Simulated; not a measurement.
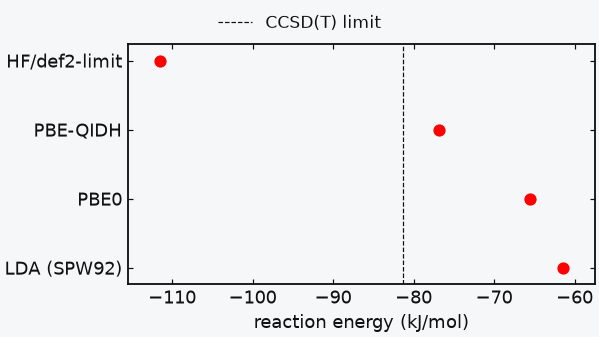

Electronic reaction energy of GeSi₂H₈ ([SiH3][GeH2][SiH3]) + SiH₃O₂Br (O[SiH](O)Br) → Si₂H₅O₂Br (O[SiH](Br)O[SiH3]) + GeSiH₆ ([SiH3][GeH3]) (SMILES in brackets) at several levels (functionals in def2-TZVPP unless a basis is named), isolated molecules at PBE0-D4 triple-zeta geometries, minima by their frequencies, no zero-point or thermal terms. The line is frozen-core CCSD(T) at the basis limit (MP2 extrapolated from triple and quadruple zeta, plus CCSD(T) less MP2 in a smaller set). PBE-QIDH holds a correlation term that converges slowly with the basis, so part of the distance to the limit is basis error. No dispersion term is added to PBE-QIDH.

**What do zero-point energy and temperature add?**

Zero-point change −3.7 kJ/mol; at 298.15 K and 1 bar the CCSD(T) limit plus thermal terms gives an enthalpy of reaction of −85.6 and a free energy of −86.5 kJ/mol (harmonic PBE0-D4 modes, ideal gas).

**Give the values.**

```csv
level,kJ/mol,less CCSD(T) limit
HF/def2-limit,−111.5,−30.2
PBE-QIDH,−76.9,4.4
PBE0,−65.6,15.8
LDA (SPW92),−61.4,19.9
CCSD(T) limit,−81.3,0.0
```

Note: no scalar relativity up to krypton; outer-core shells are correlated without core-valence functions, which makes the correlated values less sure; one conformer of each flexible molecule.
